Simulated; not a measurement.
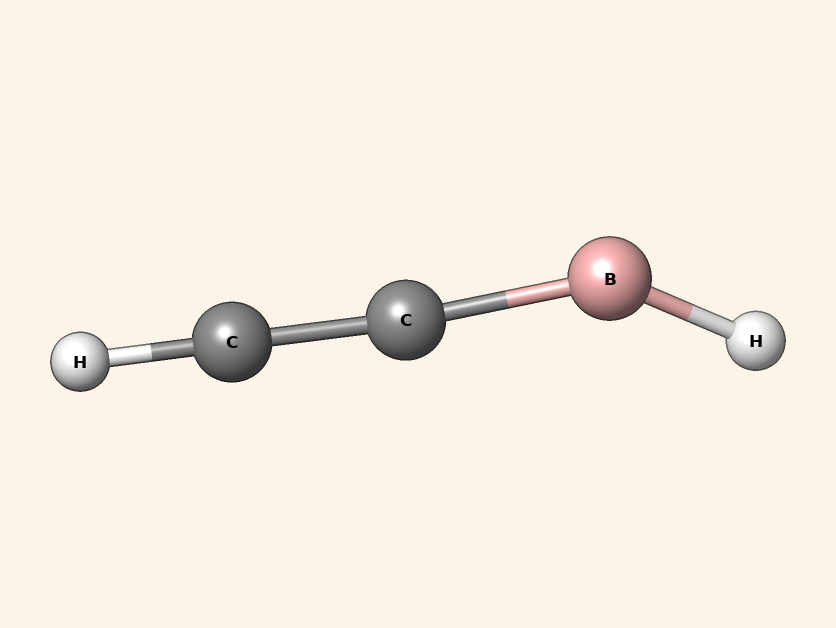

Every bond is drawn as one stick, whatever its order.

The species is neutral and a spin doublet.

Count the atoms of each element.

C2H2B, 5 atoms: 2 carbon, 2 hydrogen and 1 boron.

Count the bonded pairs by element.

1 C–B, 1 C–C, 1 B–H, 1 C–H.

Write the SMILES.

[BH]C#C

Name functional groups in it.

Among them: alkyne, B–H bond.

More results for the same structure follow; atom numbers are the same in all pictures, views and colours differ. Computed geometry: PBE0-D4/def2-TZVP optimisation. No frequency run is at hand to confirm it as a minimum.

**Shape**

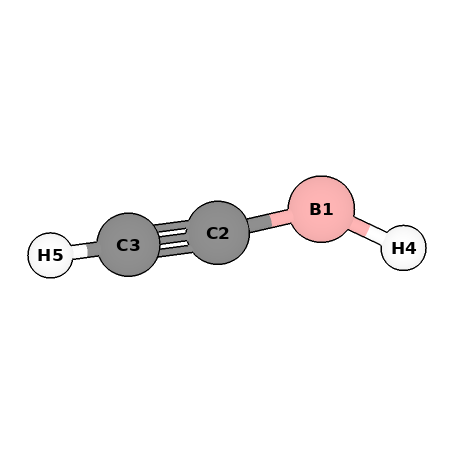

Numbered structure. No frequency run is at hand to confirm it as a minimum.

Give these bond angles: C2–B1–H4, B1–C2–C3, C2–C3–H5.

```csv
angle,degrees
C2–B1–H4,140.7
B1–C2–C3,174.8
C2–C3–H5,179.8
```

**Electronic properties**

No frequency run is at hand to confirm it as a minimum. Level of theory: UKS PBE-D4/def2-TZVPP.

Estimate the ⟨S²⟩ of the determinant.

0.757.

**Dipole moment**

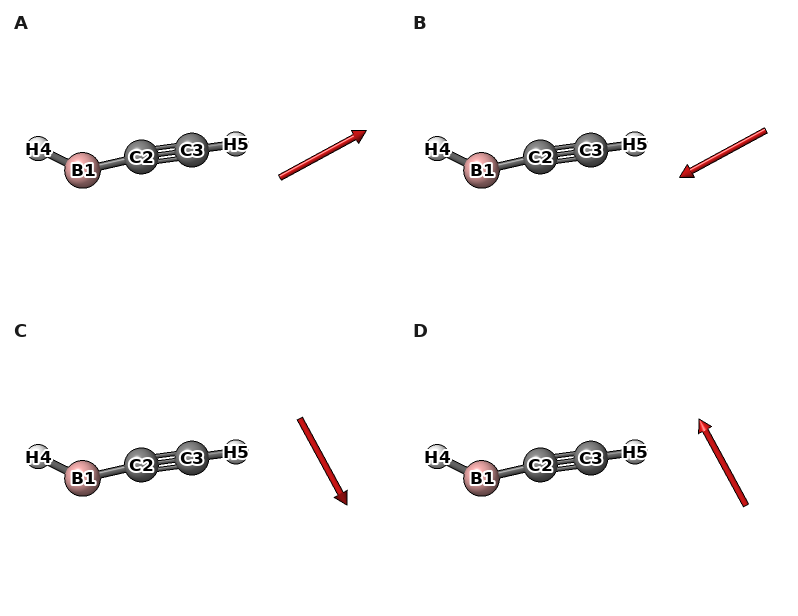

The same molecule four times, each with an arrow. No frequency run is at hand to confirm it as a minimum. Method: UKS PBE0-D4/def2-TZVP.

Which arrow points along the dipole moment, from the negative to the positive end?

A. The dipole moment is 1.10 D; it points from the side of H4 to the side of H5 (the outermost atoms at the two ends).

**Charges**

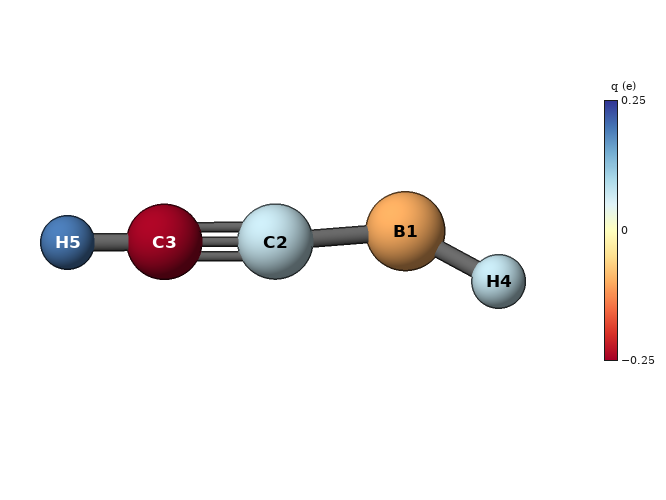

Atoms are coloured by their Mulliken charges. No frequency run is at hand to confirm it as a minimum. Method: UKS PBE0-D4/def2-TZVP.

Which atom carries the highest charge (most positive or least negative)?

H5 (0.19 e).

And the lowest?

C3 (−0.24 e).

Give the Mulliken charges atom by atom.

```csv
atom,value (e)
B1,−0.10
C2,0.07
C3,−0.24
H4,0.08
H5,0.19
```

Mulliken values depend strongly on the basis set and can even reverse the polarity of a bond.

Wall times with 5 atoms in the input: PBE-D4/def2-TZVPP, 2.2 s; PBE0-D4/def2-TZVP relaxation, 67 s. They ran on 2 threads of Intel Xeon Platinum 8488C. Launch command: `dft run in.yaml --threads 2 --pin off --events-out ev --progress --plain --max-ram 4352MiB`. The times give a sense of scale, and aren't a controlled comparison. The hosts were shared, and the program was a development build.
